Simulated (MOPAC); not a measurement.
## Frequency calculation of C2H5FSi2 (part 1 of 3)

- system: C2H5FSi2
- method: PM6-D3, closed shell, dispersion D3 (MOPAC 23.2.5)

The geometry was optimised with PM6-D3.

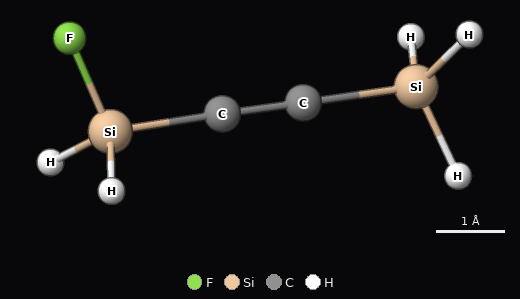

*The input geometry (ball-and-stick view, seen at a tilt).*

**Input file (run.mop)**
```
THERMO(250,350,50) SINGLET FORCE PM6-D3 AUX(PRECISION=6) THREADS=1
C2H5FSi2 charge 0

F      0.000000 +1     0.000000 +1     0.000000 +1
Si     1.595025 +1     0.000000 +1     0.000000 +1
C      2.200813 +1     1.691183 +1     0.000000 +1
C      2.660970 +1     2.903778 +1    -0.000007 +1
Si     3.296531 +1     4.602477 +1    -0.005499 +1
H      1.997912 +1    -0.693976 +1     1.215454 +1
H      1.998109 +1    -0.693378 +1    -1.215806 +1
H      3.038878 +1     5.209453 +1    -1.330601 +1
H      2.608356 +1     5.379397 +1     1.049867 +1
H      4.752337 +1     4.569722 +1     0.260137 +1
```

Machine: 1 thread of Intel Xeon @ 2.50GHz (Skylake/Cascade Lake), 176 GiB of memory available, shared host.

Launch command:
```bash
mopac run.mop
```

**What the program printed**
```
MOPAC v23.2.5
PM6-D3 CALCULATION RESULTS

 *  PM6-D3     - CORRECT DISPERSION USING D3 METHOD
 *  SINGLET    - SPIN STATE DEFINED AS A SINGLET
 *  FORCE      - FORCE CALCULATION SPECIFIED
 *  THREADS=1  - MULTI-THREADING NOT USED
 *  AUX        - OUTPUT AUXILIARY INFORMATION
 *  THERMO     - THERMODYNAMIC QUANTITIES TO BE CALCULATED
THERMO(250,350,50) SINGLET FORCE PM6-D3 AUX(PRECISION=6) THREADS=1
 C2H5FSi2 charge 0

   ATOM   CHEMICAL          X               Y               Z
  NUMBER   SYMBOL      (ANGSTROMS)     (ANGSTROMS)     (ANGSTROMS)

     1       F          0.00000000  *   0.00000000  *   0.00000000  *
     2      Si          1.59502500  *   0.00000000  *   0.00000000  *
     3       C          2.20081300  *   1.69118300  *   0.00000000  *
     4       C          2.66097000  *   2.90377800  *  -0.00000700  *
     5      Si          3.29653100  *   4.60247700  *  -0.00549900  *
     6       H          1.99791200  *  -0.69397600  *   1.21545400  *
     7       H          1.99810900  *  -0.69337800  *  -1.21580600  *
     8       H          3.03887800  *   5.20945300  *  -1.33060100  *
     9       H          2.60835600  *   5.37939700  *   1.04986700  *
    10       H          4.75233700  *   4.56972200  *   0.26013700  *

          CARTESIAN COORDINATES

    NO.       ATOM           X           Y           Z

     1         F          0.0000      0.0000      0.0000
     2        Si          1.5950      0.0000      0.0000
     3         C          2.2008      1.6912      0.0000
     4         C          2.6610      2.9038     -0.0000
     5        Si          3.2965      4.6025     -0.0055
     6         H          1.9979     -0.6940      1.2155
     7         H          1.9981     -0.6934     -1.2158
     8         H          3.0389      5.2095     -1.3306
     9         H          2.6084      5.3794      1.0499
    10         H          4.7523      4.5697      0.2601

           Empirical Formula: C2 H5 F Si2  =    10 atoms

      MOLECULAR POINT GROUP   :   C1

 SINGLET STATE CALCULATION

      RHF CALCULATION, NO. OF DOUBLY OCCUPIED LEVELS = 14

          HEAT OF FORMATION =     -60.120981 KCALS/MOLE

          CARTESIAN COORDINATE DERIVATIVES

   NUMBER  ATOM         X            Y            Z

     1       F      0.025401    -0.018402     0.003347
     2      Si     -0.011571     0.057515     0.015131
     3       C      0.026446    -0.015926    -0.059519
     4       C     -0.023489    -0.037112     0.106220
     5      Si      0.035184     0.007483    -0.094649
     6       H     -0.018891    -0.002835    -0.033135
     7       H     -0.004496    -0.004647     0.012640
     8       H     -0.015120    -0.011189     0.001380
     9       H     -0.003682     0.019507     0.028873
    10       H     -0.009782     0.005605     0.019712

 DIPOLE           X         Y         Z       TOTAL
 POINT-CHG.     2.744     0.340    -0.006     2.765
 HYBRID        -1.168     0.004     0.002     1.168
 SUM            1.576     0.343    -0.004     1.613

          GRADIENT NORM =   0.19076

          MOLECULAR WEIGHT =  104.23

          ROTATIONAL CONSTANTS IN CM(-1)

          A =    0.46904659   B =    0.03063606   C =    0.02935286

           PRINCIPAL MOMENTS OF INERTIA IN UNITS OF 10**(-40)*GRAM-CM**2

          A =       59.6801   B =      913.7190   C =      953.6636

          ORIENTATION OF MOLECULE IN FORCE CALCULATION

    NO.       ATOM         X         Y         Z

     1          F      -2.0175   -1.9028    0.0017
     2         Si      -0.4225   -1.9028    0.0017
     3          C       0.1833   -0.2116    0.0017
     4          C       0.6435    1.0010    0.0017
     5         Si       1.2790    2.6997   -0.0038
     6          H      -0.0196   -2.5968    1.2171
     7          H      -0.0194   -2.5962   -1.2141
     8          H       1.0214    3.3066   -1.3289
     9          H       0.5909    3.4766    1.0516
    10          H       2.7348    2.6669    0.2618

    FIRST DERIVATIVES WILL BE USED IN THE CALCULATION OF SECOND DERIVATIVES

          ESTIMATED TIME TO COMPLETE CALCULATION =        0.70 SECONDS

    FOR POINT-GROUP C1   THERE ARE   1 UNIQUE SYMMETRY FUNCTIONS.

 STEP:   1 TIME =     0.01 SECS, INTEGRAL =      0.01 TIME LEFT: 172799.98
 STEP:   2 TIME =     0.02 SECS, INTEGRAL =      0.03 TIME LEFT: 172799.96
 STEP:   3 TIME =     0.01 SECS, INTEGRAL =      0.04 TIME LEFT: 172799.95
 STEP:   4 TIME =     0.02 SECS, INTEGRAL =      0.05 TIME LEFT: 172799.93
 STEP:   5 TIME =     0.01 SECS, INTEGRAL =      0.07 TIME LEFT: 172799.92
 STEP:   6 TIME =     0.02 SECS, INTEGRAL =      0.08 TIME LEFT: 172799.91
 STEP:   7 TIME =     0.02 SECS, INTEGRAL =      0.10 TIME LEFT: 172799.89
 STEP:   8 TIME =     0.02 SECS, INTEGRAL =      0.11 TIME LEFT: 172799.88
 STEP:   9 TIME =     0.02 SECS, INTEGRAL =      0.13 TIME LEFT: 172799.86
 STEP:  10 TIME =     0.02 SECS, INTEGRAL =      0.14 TIME LEFT: 172799.84
 STEP:  11 TIME =     0.01 SECS, INTEGRAL =      0.16 TIME LEFT: 172799.83
 STEP:  12 TIME =     0.02 SECS, INTEGRAL =      0.17 TIME LEFT: 172799.82
 STEP:  13 TIME =     0.01 SECS, INTEGRAL =      0.18 TIME LEFT: 172799.80
 STEP:  14 TIME =     0.02 SECS, INTEGRAL =      0.20 TIME LEFT: 172799.79
 STEP:  15 TIME =     0.01 SECS, INTEGRAL =      0.21 TIME LEFT: 172799.78
 STEP:  16 TIME =     0.01 SECS, INTEGRAL =      0.22 TIME LEFT: 172799.77
 STEP:  17 TIME =     0.01 SECS, INTEGRAL =      0.23 TIME LEFT: 172799.75
 STEP:  18 TIME =     0.02 SECS, INTEGRAL =      0.25 TIME LEFT: 172799.74
 STEP:  19 TIME =     0.01 SECS, INTEGRAL =      0.26 TIME LEFT: 172799.73
 STEP:  20 TIME =     0.02 SECS, INTEGRAL =      0.28 TIME LEFT: 172799.71
 STEP:  21 TIME =     0.02 SECS, INTEGRAL =      0.30 TIME LEFT: 172799.69
 STEP:  22 TIME =     0.02 SECS, INTEGRAL =      0.32 TIME LEFT: 172799.67
 STEP:  23 TIME =     0.02 SECS, INTEGRAL =      0.34 TIME LEFT: 172799.65
 STEP:  24 TIME =     0.02 SECS, INTEGRAL =      0.36 TIME LEFT: 172799.63
 STEP:  25 TIME =     0.02 SECS, INTEGRAL =      0.38 TIME LEFT: 172799.61
 STEP:  26 TIME =     0.01 SECS, INTEGRAL =      0.39 TIME LEFT: 172799.60
 STEP:  27 TIME =     0.02 SECS, INTEGRAL =      0.41 TIME LEFT: 172799.58
 STEP:  28 TIME =     0.02 SECS, INTEGRAL =      0.43 TIME LEFT: 172799.56
 STEP:  29 TIME =     0.02 SECS, INTEGRAL =      0.45 TIME LEFT: 172799.54
 STEP:  30 TIME =     0.02 SECS, INTEGRAL =      0.47 TIME LEFT: 172799.52

(To convert to Hartree/Bohr^2, multiply by (10^(-21) x N x a0^2)/(4.184 x 627.51) =  0.0642)

           FORCE MATRIX IN MILLIDYNES/ANGSTROM

                  F  1      Si  2       C  3       C  4      Si  5       H  6
 ------------------------------------------------------------------------------
     F    1   3.465203
    Si    2   3.427587   9.430832
     C    3   0.211019   3.722422  30.851930
     C    4   0.061887   0.222155  26.768419  30.755342
    Si    5   0.071541   0.468412   0.162691   3.541283   8.394624
     H    6   0.198928   2.671530   0.196206   0.052555   0.045690   2.712659
     H    7   0.198975   2.670978   0.196376   0.052518   0.045619   0.184380
     H    8   0.008274   0.052155   0.055200   0.206121   2.525497   0.003556
     H    9   0.008374   0.051852   0.056374   0.204662   2.524699   0.006058
     H   10   0.010314   0.054198   0.057260   0.209366   2.525857   0.006151

                  H  7       H  8       H  9       H 10
 ------------------------------------------------------
     H    7   2.712677
     H    8   0.007007   2.613651
     H    9   0.003643   0.184753   2.613379
     H   10   0.005131   0.184713   0.185143   2.614432

          HEAT OF FORMATION =     -60.120981 KCALS/MOLE

          ZERO POINT ENERGY      33.837 KCAL/MOL

           NORMAL COORDINATE ANALYSIS (Total motion = 1 Angstrom)

   Root No.       1         2         3         4         5         6         7         8

                 1 A       2 A       3 A       4 A       5 A       6 A       7 A       8 A

                  31.2      78.7     111.0     202.3     290.8     353.4     481.4     589.9

           1   -0.0001    0.0003    0.0001   -0.0454    0.0004   -0.0414    0.0244    0.0001
           2    0.0020    0.1239   -0.0003   -0.0987    0.0004   -0.0480   -0.0125   -0.0001
           3    0.0343   -0.0021   -0.0106   -0.0003    0.0085    0.0002    0.0000   -0.0281
           4   -0.0001    0.0013    0.0001   -0.0417    0.0003   -0.0262    0.0044   -0.0000
           5   -0.0004   -0.0275    0.0002    0.0348    0.0002   -0.0025    0.1073    0.0002
           6   -0.0185    0.0009   -0.0306    0.0001   -0.0065   -0.0001   -0.0001    0.0529
           7    0.0018    0.1032   -0.0005    0.0330   -0.0010    0.1850    0.0550    0.0002
           8   -0.0011   -0.0642    0.0004    0.0129    0.0004   -0.0555   -0.0108   -0.0000
           9   -0.0109    0.0010    0.1090   -0.0003   -0.1164   -0.0008    0.0003   -0.0662
          10    0.0016    0.0712   -0.0004    0.1672   -0.0003   -0.0830   -0.0133   -0.0002
          11   -0.0010   -0.0522    0.0004   -0.0369    0.0001    0.0493    0.0022    0.0001
          12   -0.0047    0.0013    0.1061    0.0011    0.1209    0.0013   -0.0005    0.0051
          13   -0.0010   -0.0610    0.0001   -0.0035   -0.0000    0.0095   -0.0375    0.0000
          14   -0.0000   -0.0034   -0.0003    0.0324   -0.0006    0.0376   -0.0928   -0.0002
          15    0.0043   -0.0005   -0.0373   -0.0002   -0.0004   -0.0002    0.0000    0.0054
          16    0.0390   -0.0607    0.0177   -0.0252    0.0004   -0.0822    0.0343    0.1716
          17   -0.0202   -0.0616   -0.1267    0.0497    0.1545   -0.0272    0.1520   -0.2605
          18   -0.0427    0.0018   -0.1093    0.0037    0.0828    0.0053    0.0149   -0.1582
          19   -0.0411   -0.0561   -0.0172   -0.0248    0.0009   -0.0819    0.0347   -0.1723
          20    0.0181   -0.0629    0.1272    0.0476   -0.1538   -0.0293    0.1514    0.2600
          21   -0.0427    0.0022   -0.1092   -0.0022    0.0829   -0.0043   -0.0146   -0.1580
          22    0.2367   -0.1285   -0.0402   -0.0985   -0.0600    0.0841   -0.0317   -0.0244
          23   -0.0836   -0.0232   -0.1201   -0.0058   -0.1567    0.0697   -0.1062   -0.0613
          24   -0.0801    0.0035   -0.0848    0.0004   -0.0618    0.0006   -0.0061   -0.0189
          25   -0.1941   -0.1202    0.0328   -0.1194    0.0477    0.1045   -0.0313    0.0200
          26    0.0640   -0.0670    0.0955   -0.0696    0.1235    0.1231   -0.0980    0.0472
          27   -0.1687    0.0080   -0.0870    0.0004   -0.0622   -0.0026    0.0063   -0.0174
          28   -0.0490   -0.0558    0.0084    0.0006    0.0119    0.0074   -0.0398    0.0037
          29    0.0208    0.1257    0.0231    0.2513    0.0307   -0.1372   -0.1641    0.0136
          30    0.2695   -0.0146   -0.0801   -0.0028   -0.0638    0.0005    0.0031   -0.0143

   Root No.       9        10        11        12        13        14        15        16

                 9 A      10 A      11 A      12 A      13 A      14 A      15 A      16 A

                 628.2     629.9     666.3     687.5     842.3     894.5     902.0     902.4

           1   -0.0006    0.0030   -0.0002    0.1638   -0.0140   -0.0013    0.0001   -0.0006
           2    0.0001   -0.0009    0.0000   -0.0107   -0.0069   -0.0003    0.0001   -0.0003
           3    0.0048    0.0012   -0.0231   -0.0000    0.0000    0.0000   -0.0000    0.0001
           4    0.0004   -0.0018    0.0001   -0.0874    0.0186   -0.0002   -0.0006    0.0017
           5   -0.0001    0.0017   -0.0001    0.0095   -0.0017   -0.0225   -0.0004    0.0029
           6   -0.0046   -0.0016    0.0021   -0.0000   -0.0000   -0.0000   -0.0002   -0.0001
           7   -0.0044    0.0154   -0.0002   -0.0122    0.0073    0.0149    0.0008   -0.0026
           8    0.0016   -0.0057    0.0001   -0.0156    0.0555    0.0449    0.0014   -0.0056
           9    0.0152    0.0060    0.0392    0.0000    0.0001    0.0000   -0.0002   -0.0001
          10    0.0193   -0.0634    0.0011   -0.0030    0.0203    0.0161   -0.0006    0.0001
          11   -0.0074    0.0240   -0.0005   -0.0167    0.0490    0.0433    0.0019   -0.0067
          12   -0.0637   -0.0216   -0.0135    0.0004   -0.0002   -0.0002    0.0028    0.0012
          13   -0.0093    0.0302   -0.0006    0.0034   -0.0053   -0.0151    0.0083   -0.0179
          14    0.0036   -0.0119    0.0003    0.0141   -0.0139   -0.0382   -0.0043    0.0099
          15    0.0305    0.0103    0.0032   -0.0002   -0.0000   -0.0000   -0.0205   -0.0093
          16   -0.0525   -0.0200    0.3632   -0.3006   -0.1647   -0.0643    0.0052   -0.0057
          17   -0.0030    0.0006    0.2157   -0.0694   -0.1902    0.0759   -0.0013   -0.0006
          18    0.0119    0.0040    0.0039    0.0231   -0.0441    0.0795   -0.0030    0.0006
          19    0.0564    0.0044   -0.3629   -0.3017   -0.1648   -0.0639    0.0028   -0.0054
          20    0.0042   -0.0061   -0.2146   -0.0707   -0.1908    0.0761   -0.0052   -0.0020
          21    0.0122    0.0052    0.0031   -0.0228    0.0444   -0.0795    0.0039    0.0000
          22   -0.0887   -0.1644   -0.0090    0.0145   -0.0428    0.0997   -0.3203    0.2482
          23   -0.2866   -0.1925   -0.0298    0.0301   -0.0975    0.1505    0.0319   -0.1874
          24   -0.0926   -0.0391   -0.0095    0.0048   -0.0310    0.0660    0.0645   -0.1472
          25    0.1584   -0.1372    0.0134    0.0184   -0.0536    0.1198    0.1684    0.2840
          26    0.3092   -0.1180    0.0286    0.0332   -0.0942    0.1422    0.0632   -0.1473
          27   -0.0933   -0.0170   -0.0093   -0.0043    0.0275   -0.0472    0.0417    0.3012
          28    0.0093    0.0401    0.0016    0.0035   -0.0085   -0.0081   -0.0766   -0.0285
          29   -0.0517    0.4005   -0.0010    0.0028   -0.1071    0.2020    0.0033    0.1326
          30   -0.0733   -0.0314   -0.0091    0.0011    0.0061   -0.0162    0.4389    0.0948

   Root No.      17        18        19        20        21        22        23        24

                17 A      18 A      19 A      20 A      21 A      22 A      23 A      24 A

                 917.3     926.4    2107.9    2126.0    2126.2    2158.6    2161.4    2854.0
```

Time and hardware: the MOPAC run behind this (10 atoms in its input) took 0.54 s on one thread of Intel Xeon Platinum 8259CL (Skylake/Cascade Lake). The machine was shared with other jobs.
